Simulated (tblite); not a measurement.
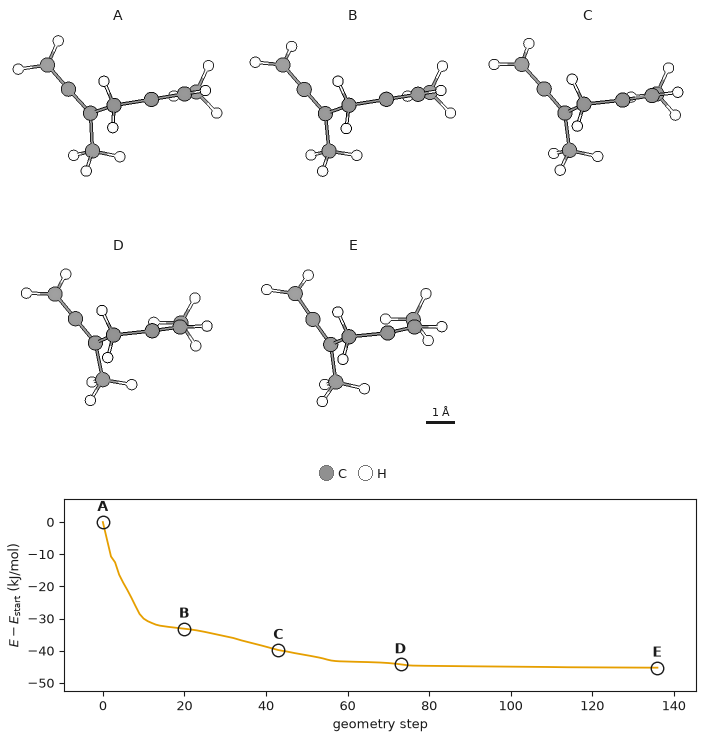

Frames of a relaxation of C8H11 (multiplicity 2), marked on the history of the run. Style: ball-and-stick. Shown at a tilt.

Method: tblite, GFN2-xTB geometry optimisation, gas phase. 

> Describe the path.

The largest moves after the best rigid fit, 0.95 Å, are those of H atoms. By element the largest moves are H 0.95 Å, C 0.68 Å. Some distances before and after: C–C 1.485 → 1.518 Å, C–H 1.113 → 1.091 Å, C–C 1.507 → 1.528 Å, C–C 1.319 → 1.298 Å. Bond angles that change, for instance: C–C–C 179.7° → 147.2°, C–C–H 117.1° → 112.8°, C–C–C 120.5° → 124.0°. The energy falls by 45.3 kJ/mol in 136 geometry steps. The run took 0.68 s on 1 thread of Arm Neoverse V2 (shared host). From step 0 to 20: an H atom moves most (0.42 Å), energy −33.1 kJ/mol. From step 20 to 43: an H atom moves most (0.46 Å), energy −6.62 kJ/mol. From step 43 to 73: an H atom moves most (0.39 Å), energy −4.47 kJ/mol. From step 73 to 136: an H atom moves most (0.28 Å), energy −1.02 kJ/mol.

| step | E − E(0), kJ/mol |
| --- | --- |
| 0 | 0.00 |
| 1 | -5.41 |
| 2 | -10.71 |
| 3 | -12.52 |
| 4 | -16.36 |
| 5 | -18.86 |
| 6 | -21.09 |
| 7 | -23.51 |
| 8 | -26.08 |
| 9 | -28.55 |
| 10 | -30.00 |
| 17 | -32.72 |
| 23 | -33.65 |
| 30 | -35.46 |
| 37 | -37.72 |
| 43 | -39.76 |
| 50 | -41.36 |
| 56 | -43.03 |
| 63 | -43.45 |
| 70 | -43.81 |
| 76 | -44.61 |
| 83 | -44.75 |
| 90 | -44.83 |
| 96 | -44.89 |
| 103 | -44.97 |
| 109 | -45.04 |
| 116 | -45.13 |
| 123 | -45.17 |
| 129 | -45.23 |
| 136 | -45.25 |
